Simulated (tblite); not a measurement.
## Geometry relaxation of C7H13O3 (charge +1) (part 3 of 3)

Continued. System: C7H13O3, charge +1. Method: GFN2-xTB geometry optimisation, gas phase (tblite 0.8.0). 

Geometry of the input (Å):
```
C  2.1108  0.2196  -0.3677
C  0.6515  0.0818  -0.1252
O  0.1989  -0.9520  0.5026
C  -1.2694  -0.8108  0.5706
C  -1.5346  0.5149  -0.0872
O  -0.2030  0.9432  -0.4867
H  2.2708  0.0399  -1.4460
H  2.4078  1.2727  -0.1577
H  2.6811  -0.4940  0.2353
H  -1.7066  -1.6974  0.0836
H  -1.5343  -0.8563  1.6498
H  -1.9536  1.2880  0.5577
H  -2.1361  0.4538  -1.0022
O  0.4612  -0.8819  -1.1966
C  0.2741  -1.6510  -2.0847
C  -1.0234  -1.7225  -2.8341
C  1.3523  -2.6457  -2.4943
H  -1.5466  -2.6760  -2.6255
H  -0.8411  -1.7125  -3.9331
H  -1.6428  -0.8737  -2.5611
H  1.7034  -2.3925  -3.5042
H  2.1873  -2.5986  -1.7933
H  0.9628  -3.6617  -2.5202
```

Trajectory as extended XYZ, continued:
```
23
Properties=species:S:1:pos:R:3:forces:R:3 step=192 energy=-908.85773
C     1.9557    0.2524   -0.7793    0.0230   0.0140  -0.0080
C     0.5172    0.0162   -0.4255   -0.0040   0.0040  -0.0030
O     0.2524   -0.9336    0.4614   -0.0060  -0.0130   0.0010
C    -1.0205   -0.6548    1.0682    0.0080   0.0010   0.0070
C    -1.3965    0.7196    0.4872    0.0100   0.0240  -0.0140
O    -0.2331    1.0826   -0.2663   -0.0190   0.0030  -0.0070
H     2.0887    0.4171   -1.8442   -0.0190   0.0120  -0.0110
H     2.2726    1.1603   -0.2685   -0.0070  -0.0040   0.0270
H     2.5633   -0.5792   -0.4357   -0.0050  -0.0090  -0.0190
H    -1.7282   -1.4404    0.7979   -0.0020  -0.0120  -0.0050
H    -0.8733   -0.6475    2.1494    0.0030   0.0020   0.0030
H    -1.5535    1.4900    1.2422   -0.0050   0.0010   0.0060
H    -2.2563    0.6770   -0.1854   -0.0110  -0.0050   0.0080
O    -0.2132   -0.6401   -1.9077    0.0070   0.0120   0.0230
C     0.0246   -1.7219   -2.4634   -0.0130  -0.0210   0.0000
C    -0.7963   -2.0996   -3.6356    0.0080   0.0050   0.0050
C     1.0888   -2.6559   -2.0343    0.0080   0.0210   0.0130
H    -1.2163   -3.0948   -3.4925   -0.0070   0.0050   0.0090
H    -0.1535   -2.1572   -4.5146    0.0250  -0.0140  -0.0170
H    -1.5895   -1.3796   -3.8199    0.0070   0.0150   0.0050
H     2.0607   -2.1995   -2.2275    0.0160  -0.0210  -0.0290
H     1.0398   -2.8247   -0.9579   -0.0050  -0.0110  -0.0150
H     1.0368   -3.5991   -2.5683   -0.0150  -0.0090   0.0210
23
Properties=species:S:1:pos:R:3:forces:R:3 step=205 energy=-908.87067
C     1.9491    0.3097   -0.8075   -0.1530  -0.0150   0.0410
C     0.5225    0.0438   -0.4282   -0.0110   0.0560  -0.0070
O     0.2806   -0.9102    0.4567   -0.0550   0.0090  -0.0070
C    -1.0085   -0.6726    1.0482   -0.0060   0.0240  -0.0260
C    -1.3944    0.7201    0.5126    0.0380  -0.0630   0.0070
O    -0.2601    1.0886   -0.2807    0.0650  -0.0290  -0.0220
H     2.0095    0.6685   -1.8278    0.0210   0.0380  -0.0980
H     2.3182    1.0992   -0.1565    0.0200   0.0120   0.0530
H     2.5513   -0.5802   -0.6688    0.0250  -0.0230   0.0130
H    -1.7057   -1.4475    0.7242    0.0220  -0.0570  -0.0080
H    -0.8875   -0.7202    2.1309    0.0120   0.0410   0.0040
H    -1.5079    1.4745    1.2926   -0.0300  -0.0050  -0.0180
H    -2.2842    0.6939   -0.1225    0.0340   0.0410   0.0360
O    -0.1851   -0.6335   -1.9370   -0.0190   0.1150   0.1190
C     0.0299   -1.7319   -2.4612   -0.0240  -0.1240  -0.0060
C    -0.7614   -2.1027   -3.6557   -0.0110   0.0030  -0.0240
C     1.0462   -2.6943   -1.9778   -0.0110  -0.1460  -0.0300
H    -1.2440   -3.0711   -3.5127    0.0250   0.0740   0.0220
H    -0.0698   -2.2214   -4.4902   -0.0340  -0.0070  -0.0780
H    -1.5046   -1.3422   -3.8950    0.0830  -0.0710  -0.0010
H     2.0368   -2.3351   -2.2627   -0.0110   0.0030   0.0010
H     1.0261   -2.7634   -0.8918    0.0510   0.0230   0.0410
H     0.9133   -3.6847   -2.4093   -0.0300   0.1000  -0.0110
23
Properties=species:S:1:pos:R:3:forces:R:3 step=218 energy=-908.89091
C     1.9004    0.3473   -0.8372    0.0270   0.0000   0.0000
C     0.4881    0.0444   -0.4420    0.0000  -0.0060   0.0050
O     0.2806   -0.9022    0.4624    0.0170   0.0040   0.0240
C    -0.9880   -0.6669    1.0952    0.0060  -0.0020  -0.0060
C    -1.4136    0.7038    0.5409    0.0060   0.0220  -0.0190
O    -0.3074    1.0791   -0.2895   -0.0090  -0.0090   0.0040
H     1.9203    0.8597   -1.7950    0.0010  -0.0050   0.0080
H     2.3105    1.0188   -0.0836   -0.0020   0.0030   0.0000
H     2.5031   -0.5545   -0.8643   -0.0200   0.0100  -0.0130
H    -1.6751   -1.4705    0.8228   -0.0130  -0.0040   0.0080
H    -0.8249   -0.6692    2.1740    0.0100  -0.0130  -0.0060
H    -1.5221    1.4715    1.3085   -0.0120  -0.0070  -0.0090
H    -2.3194    0.6581   -0.0682    0.0060  -0.0070   0.0030
O    -0.1890   -0.6504   -1.9273   -0.0060  -0.0080  -0.0070
C     0.0477   -1.7447   -2.4570   -0.0090   0.0210  -0.0170
C    -0.6696   -2.0770   -3.7110   -0.0060  -0.0080  -0.0040
C     1.0155   -2.7413   -1.9458    0.0200  -0.0010  -0.0030
H    -1.3118   -2.9428   -3.5415    0.0030   0.0220  -0.0100
H     0.0454   -2.3634   -4.4818   -0.0070  -0.0140   0.0110
H    -1.2744   -1.2420   -4.0582    0.0170  -0.0140   0.0240
H     1.9742   -2.5564   -2.4398   -0.0310  -0.0220   0.0320
H     1.1663   -2.6616   -0.8711   -0.0050   0.0030  -0.0270
H     0.7136   -3.7524   -2.2108    0.0080   0.0340   0.0000
23
Properties=species:S:1:pos:R:3:forces:R:3 step=230 energy=-908.89278
C     1.8887    0.3802   -0.8574    0.0000   0.0030  -0.0030
C     0.4870    0.0565   -0.4433    0.0010   0.0050   0.0000
O     0.3019   -0.8931    0.4619   -0.0010   0.0090   0.0040
C    -0.9682   -0.6812    1.0994   -0.0090   0.0010   0.0030
C    -1.4168    0.6864    0.5536    0.0000  -0.0030   0.0020
O    -0.3237    1.0779   -0.2856   -0.0050  -0.0030   0.0010
H     1.8792    0.9442   -1.7855    0.0010   0.0070  -0.0040
H     2.3217    1.0080   -0.0796    0.0040  -0.0040   0.0040
H     2.4860   -0.5191   -0.9574    0.0130  -0.0050   0.0010
H    -1.6457   -1.4921    0.8238   -0.0030  -0.0100   0.0010
H    -0.8017   -0.6916    2.1775    0.0070   0.0060  -0.0030
H    -1.5307    1.4502    1.3243    0.0000  -0.0060  -0.0050
H    -2.3277    0.6295   -0.0466    0.0040  -0.0060  -0.0060
O    -0.1836   -0.6446   -1.9341    0.0000  -0.0050  -0.0090
C     0.0532   -1.7416   -2.4573   -0.0040   0.0020   0.0030
C    -0.6291   -2.0636   -3.7336   -0.0080   0.0000   0.0030
C     0.9812   -2.7586   -1.9132   -0.0030   0.0050  -0.0040
H    -1.3353   -2.8790   -3.5717   -0.0030   0.0070   0.0090
H     0.0933   -2.4174   -4.4671    0.0060  -0.0080  -0.0020
H    -1.1669   -1.2021   -4.1210   -0.0010   0.0080  -0.0010
H     1.9287   -2.6757   -2.4509    0.0000   0.0040   0.0100
H     1.1731   -2.6244   -0.8517   -0.0020  -0.0110  -0.0030
H     0.6056   -3.7614   -2.1049    0.0030   0.0020  -0.0010
23
Properties=species:S:1:pos:R:3:forces:R:3 step=243 energy=-908.89408
C     1.9020    0.3863   -0.8414    0.0110   0.0000   0.0040
C     0.4979    0.0580   -0.4386   -0.0020  -0.0050  -0.0140
O     0.3098   -0.8997    0.4582    0.0120   0.0150   0.0000
C    -0.9559   -0.6873    1.1053    0.0110   0.0080  -0.0120
C    -1.4275    0.6588    0.5268   -0.0060   0.0030  -0.0060
O    -0.3178    1.0750   -0.2780   -0.0040  -0.0110   0.0120
H     1.9025    0.9438   -1.7740   -0.0070  -0.0040   0.0140
H     2.3230    1.0216   -0.0622    0.0030  -0.0160  -0.0120
H     2.5041   -0.5124   -0.9275   -0.0030   0.0180   0.0000
H    -1.6225   -1.5175    0.8631   -0.0080   0.0120   0.0060
H    -0.7742   -0.6613    2.1810   -0.0010  -0.0020   0.0000
H    -1.5948    1.4291    1.2801   -0.0040  -0.0110   0.0060
H    -2.3122    0.5624   -0.1072   -0.0020   0.0010  -0.0010
O    -0.1675   -0.6306   -1.9367    0.0000   0.0070   0.0040
C     0.0541   -1.7306   -2.4597    0.0020   0.0080   0.0070
C    -0.6418   -2.0461   -3.7301    0.0020  -0.0110   0.0070
C     0.9742   -2.7559   -1.9186   -0.0010   0.0030  -0.0120
H    -1.3839   -2.8249   -3.5466   -0.0100   0.0130   0.0020
H     0.0615   -2.4507   -4.4552    0.0060  -0.0020  -0.0170
H    -1.1432   -1.1696   -4.1342    0.0080  -0.0160   0.0090
H     1.9187   -2.6864   -2.4625    0.0060   0.0050  -0.0130
H     1.1786   -2.6200   -0.8605   -0.0110  -0.0010   0.0280
H     0.5852   -3.7547   -2.1015   -0.0010  -0.0140  -0.0120
23
Properties=species:S:1:pos:R:3:forces:R:3 step=256 energy=-908.89553
C     1.8999    0.3935   -0.8480    0.0010  -0.0010  -0.0030
C     0.4964    0.0562   -0.4485    0.0020   0.0020  -0.0010
O     0.3144   -0.9001    0.4529    0.0010   0.0000   0.0000
C    -0.9448   -0.6833    1.1112   -0.0030  -0.0030   0.0000
C    -1.4311    0.6502    0.5177    0.0010   0.0030   0.0000
O    -0.3215    1.0725   -0.2831    0.0040   0.0090  -0.0010
H     1.8919    0.9914   -1.7547   -0.0020   0.0010  -0.0010
H     2.3338    0.9897   -0.0461   -0.0040   0.0010   0.0030
H     2.4974   -0.5019   -0.9803   -0.0020  -0.0040   0.0000
H    -1.6119   -1.5190    0.8923   -0.0020  -0.0060   0.0000
H    -0.7499   -0.6385    2.1841   -0.0010  -0.0010   0.0010
H    -1.6147    1.4235    1.2639    0.0030   0.0000   0.0020
H    -2.3105    0.5362   -0.1210    0.0010  -0.0020   0.0000
O    -0.1613   -0.6288   -1.9371    0.0060  -0.0030   0.0000
C     0.0575   -1.7320   -2.4571   -0.0040   0.0010  -0.0020
C    -0.6398   -2.0462   -3.7265    0.0010   0.0010   0.0010
C     0.9707   -2.7614   -1.9140   -0.0070   0.0030   0.0040
H    -1.4264   -2.7756   -3.5255   -0.0050  -0.0070   0.0050
H     0.0440   -2.5078   -4.4360    0.0030  -0.0020  -0.0010
H    -1.0960   -1.1577   -4.1562    0.0020   0.0050  -0.0020
H     1.9328   -2.6613   -2.4220    0.0030   0.0020  -0.0010
H     1.1364   -2.6527   -0.8450    0.0010   0.0010  -0.0020
H     0.6032   -3.7596   -2.1412    0.0010   0.0000  -0.0010
```

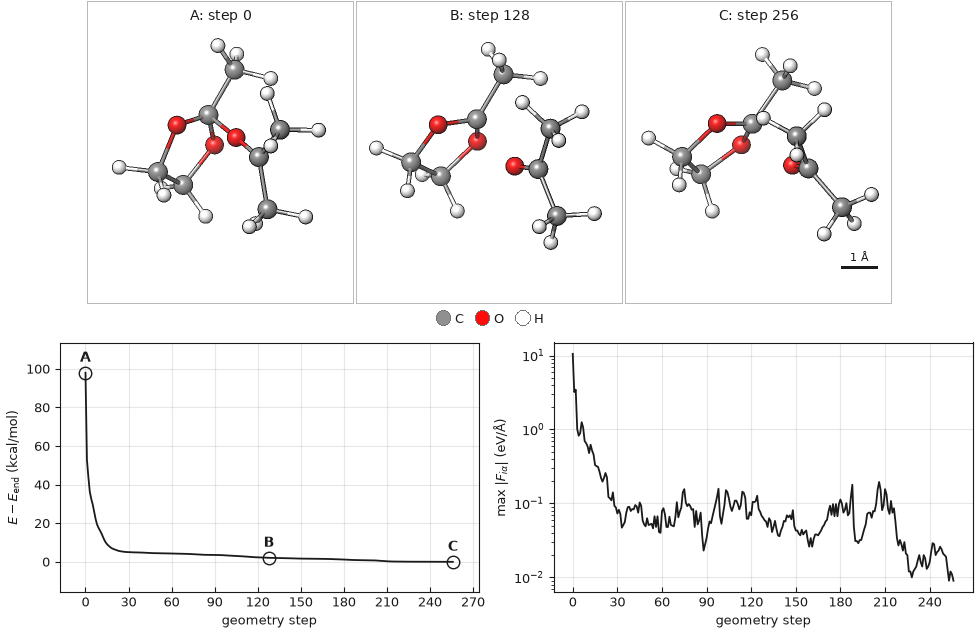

**Figure 1.** Frames of the relaxation (ball-and-stick view, seen at a tilt) above the curves, on which the letters mark them (steps are counted from 0).

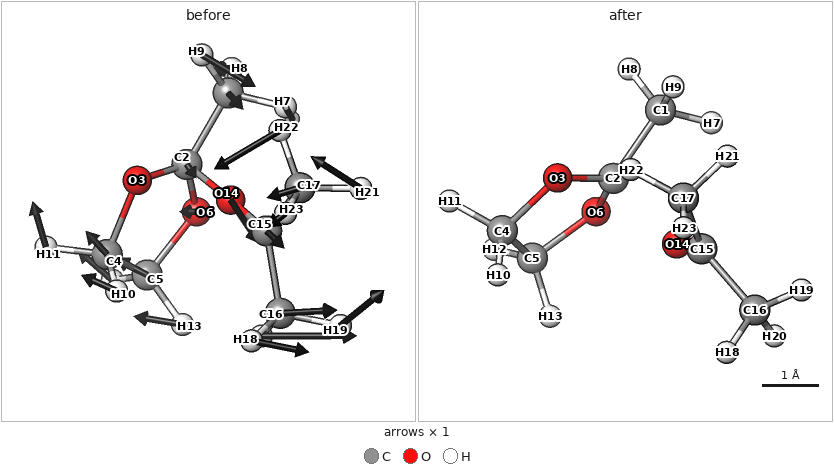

**Figure 2.** Before (left) and after (right) the relaxation, at one scale (ball-and-stick view, seen at a tilt). The black arrows give the displacements, at true length. Over 256 geometry steps the energy falls by 98.0 kcal/mol. Largest force component: 11 eV/Å at the start, 0.009 eV/Å at the end. The largest move after the best rigid fit is that of H20, 1.76 Å. Largest moves by element: H 1.76 Å, C 1.09 Å, O 0.99 Å. Among the contacts that change: C2–O14 1.454 → 1.766 Å, O14–C15 1.190 → 1.239 Å, C2–O6 1.266 → 1.315 Å, C15–C17 1.523 → 1.479 Å. Among the angles that change: C1–C2–O6 123.6° → 116.3°, O14–C15–C16 122.7° → 117.7°, O14–C15–C17 120.8° → 125.1°. (Atoms are counted from 1 in the order of the input.)

Results in brief:

| quantity | value |
| --- | --- |
| outcome | converged |
| total energy | −908.8955 eV |
| wall time | 2.8 s |
| peak memory | 0.45 GiB |

Remarks:

The bonding changed during the run.

Hardware used: one thread of Intel Xeon 6975P-C. The host was shared with other jobs.
